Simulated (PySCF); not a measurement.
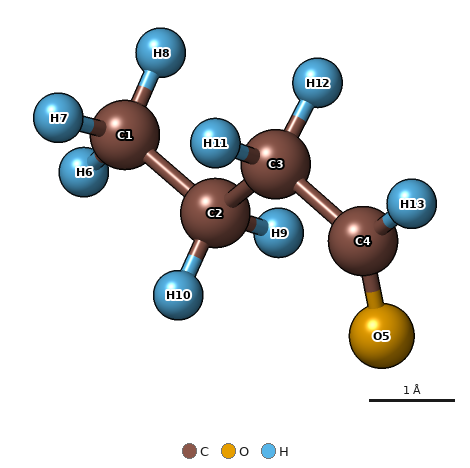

Fig. 1: The structure as given in the input (ball-and-stick view, seen at a tilt; atoms are numbered from 1 in the order of the input). Bond lengths as drawn: C–C 1.50 to 1.52 Å, C–H 1.10 to 1.12 Å and C–O 1.20 Å.

# What a change does: NMR shielding calculation on C4H8O

System: C4H8O (Butanal), SMILES CCCC=O.
Method of run A: GIAO PBE0/cc-pVDZ NMR shielding, non-relativistic, gas phase (PySCF 2.14.0).

The geometry comes from this level: PBE0-D3(BJ)/def2-SVP. Text and figures count atoms from 1; the logs count them from 0 in places.

**Input, run A**
```
{"job": {"kind": "nmr", "xc": "PBE0", "basis": "cc-pVDZ", "pop": true}, "charge": 0, "multiplicity": 1}
C     -1.673242    -0.196326     0.723323
C     -0.219064    -0.538675     0.445919
C      0.495525     0.516877    -0.378100
C      1.946127     0.225720    -0.632115
O      2.542408    -0.714366    -0.179382
H     -2.166326    -0.987628     1.307465
H     -1.764461     0.742173     1.293812
H     -2.244258    -0.069518    -0.210756
H     -0.146127    -1.506319    -0.077243
H      0.329852    -0.679774     1.390915
H      0.452163     1.510536     0.109794
H      0.009552     0.675292    -1.359564
H      2.468483     0.969888    -1.290456
```

The first line tells a small driver script what to run in PySCF; the rest is the geometry in Å.

Launched with:
```bash
OMP_NUM_THREADS=1 python <driver script> task.json out
```

Hardware: 1 CPU thread, shared host.

**Output (run A)**
```
coarse grid: 10392 points
cycle   1  E = -232.0602636792  dE =  5.071e-01  |g| = 7.722e-01  |ddm| = 6.289e+00
cycle   2  E = -231.6602476077  dE =  4.000e-01  |g| = 1.605e+00  |ddm| = 3.126e+00
cycle   3  E = -232.1846466663  dE = -5.244e-01  |g| = 1.330e-01  |ddm| = 2.163e+00
cycle   4  E = -232.1884240462  dE = -3.777e-03  |g| = 6.068e-02  |ddm| = 3.127e-01
cycle   5  E = -232.1893054964  dE = -8.815e-04  |g| = 9.375e-03  |ddm| = 9.938e-02
cycle   6  E = -232.1893245038  dE = -1.901e-05  |g| = 3.257e-03  |ddm| = 1.624e-02
cycle   7  E = -232.1893268255  dE = -2.322e-06  |g| = 7.776e-04  |ddm| = 5.603e-03
final grid: 99016 points
cycle   8  E = -232.1953707849  dE = -8.377e-06  |g| = 1.075e-02  |ddm| = 4.958e-02
cycle   9  E = -232.1953189813  dE =  5.180e-05  |g| = 1.938e-02  |ddm| = 3.873e-02
cycle  10  E = -232.1953952560  dE = -7.627e-05  |g| = 2.346e-03  |ddm| = 2.466e-02
cycle  11  E = -232.1953964995  dE = -1.244e-06  |g| = 1.416e-04  |ddm| = 3.579e-03
cycle  12  E = -232.1953965039  dE = -4.421e-09  |g| = 6.198e-05  |ddm| = 3.299e-04
cycle  13  E = -232.1953965049  dE = -9.560e-10  |g| = 9.355e-06  |ddm| = 1.185e-04
converged SCF energy = -232.1953965049

GIAO shielding tensors (ppm)
atom      isotropic    diamagn.    paramagn.     s11        s22        s33       span
  0 C      181.269     244.765     -63.496    172.351    175.316    196.140     23.789
  1 C      178.076     245.364     -67.288    174.540    176.416    183.274      8.734
  2 C      147.135     251.497    -104.362    118.039    135.133    188.234     70.195
  3 C        3.481     249.294    -245.813    -89.408    -12.437    112.288    201.696
  4 O     -309.265     399.960    -709.226   -914.230   -397.574    384.008   1298.238
  5 H       30.141      28.348       1.793     25.795     27.830     36.797     11.002
  6 H       30.610      29.972       0.638     26.952     28.501     36.376      9.424
  7 H       30.603      30.139       0.465     26.856     28.615     36.340      9.484
  8 H       29.925      31.839      -1.913     25.455     28.978     35.343      9.888
  9 H       29.718      31.721      -2.003     25.023     28.937     35.193     10.170
 10 H       29.202      31.861      -2.660     26.399     28.199     33.006      6.607
 11 H       29.117      32.171      -3.053     26.152     28.128     33.073      6.921
 12 H       21.454      26.591      -5.137     19.291     19.895     25.177      5.886
```

The input of run B differs as follows (lines with − go, lines with + come):
```diff
-"basis": "cc-pVDZ"
+"basis": "cc-pVTZ"
```

How does run B compare with run A?

The total energy of run B is 42.8 kcal/mol lower, which measures the change of settings and not a stability. The HOMO goes from −7.17 to −7.36 eV. The LUMO goes from −0.27 to −0.51 eV. The dipole moment goes from 2.41 to 2.57 D. Of all shieldings, the largest change is that of O5, by −25.4 ppm. The SCF takes 14 iterations against 13. The basis functions go from 110 to 262.

**Output (run B)**
```
coarse grid: 10392 points
cycle   1  E = -232.1454140654  dE =  4.646e-01  |g| = 7.916e-01  |ddm| = 6.920e+00
cycle   2  E = -231.7350678287  dE =  4.103e-01  |g| = 1.655e+00  |ddm| = 3.923e+00
cycle   3  E = -232.2694782121  dE = -5.344e-01  |g| = 1.465e-01  |ddm| = 2.926e+00
cycle   4  E = -232.2737775358  dE = -4.299e-03  |g| = 6.750e-02  |ddm| = 3.268e-01
cycle   5  E = -232.2748075192  dE = -1.030e-03  |g| = 1.055e-02  |ddm| = 1.041e-01
cycle   6  E = -232.2748300021  dE = -2.248e-05  |g| = 3.615e-03  |ddm| = 1.644e-02
cycle   7  E = -232.2748327464  dE = -2.744e-06  |g| = 8.398e-04  |ddm| = 7.102e-03
final grid: 99016 points
cycle   8  E = -232.2635952491  dE = -5.464e-05  |g| = 1.181e-02  |ddm| = 1.163e-01
cycle   9  E = -232.2635318018  dE =  6.345e-05  |g| = 2.190e-02  |ddm| = 4.205e-02
cycle  10  E = -232.2636214728  dE = -8.967e-05  |g| = 2.385e-03  |ddm| = 2.810e-02
cycle  11  E = -232.2636226637  dE = -1.191e-06  |g| = 2.435e-04  |ddm| = 3.849e-03
cycle  12  E = -232.2636226771  dE = -1.342e-08  |g| = 8.720e-05  |ddm| = 4.666e-04
cycle  13  E = -232.2636226788  dE = -1.746e-09  |g| = 1.923e-05  |ddm| = 1.674e-04
cycle  14  E = -232.2636226789  dE = -7.958e-11  |g| = 2.793e-06  |ddm| = 3.048e-05
converged SCF energy = -232.2636226789

GIAO shielding tensors (ppm)
atom      isotropic    diamagn.    paramagn.     s11        s22        s33       span
  0 C      172.629     242.519     -69.890    163.472    165.888    188.526     25.054
  1 C      169.487     242.267     -72.780    166.427    168.134    173.900      7.473
  2 C      136.269     248.107    -111.837    104.270    125.226    179.313     75.043
  3 C      -15.148     240.298    -255.446   -113.628    -28.433     96.618    210.246
  4 O     -334.651     402.668    -737.319   -944.788   -436.632    377.467   1322.255
  5 H       30.083      29.106       0.977     25.667     27.742     36.842     11.175
  6 H       30.586      29.698       0.888     26.889     28.420     36.449      9.560
  7 H       30.577      29.753       0.825     26.791     28.522     36.419      9.628
  8 H       29.825      30.849      -1.025     25.269     28.966     35.240      9.971
  9 H       29.604      30.822      -1.219     24.841     28.906     35.064     10.223
 10 H       29.005      31.161      -2.156     26.221     27.951     32.842      6.621
 11 H       28.884      31.349      -2.464     25.927     27.835     32.892      6.965
 12 H       21.188      27.029      -5.841     19.112     19.621     24.831      5.720
```

**The two runs side by side**

| quantity | run A | run B |
| --- | --- | --- |
| outcome | converged | converged |
| total energy (hartree) | −232.195397 | −232.263623 |
| HOMO (eV) | −7.17 | −7.36 |
| LUMO (eV) | −0.27 | −0.51 |
| dipole moment (D) | 2.41 | 2.57 |
| shielding of C1 (ppm) | 181.3 | 172.6 |
| shielding of C2 (ppm) | 178.1 | 169.5 |
| shielding of C3 (ppm) | 147.1 | 136.3 |
| shielding of C4 (ppm) | 3.5 | −15.1 |
| shielding of O5 (ppm) | −309.3 | −334.7 |
| shielding of H12 (ppm) | 29.1 | 28.9 |
| shielding of H13 (ppm) | 21.5 | 21.2 |
| SCF iterations | 13 | 14 |
| basis functions | 110 | 262 |
| wall time (shared host) | 9.1 s | 32 s |

Hardware for the timed runs behind this: one thread of Arm Neoverse V1. The machines were shared with other jobs.
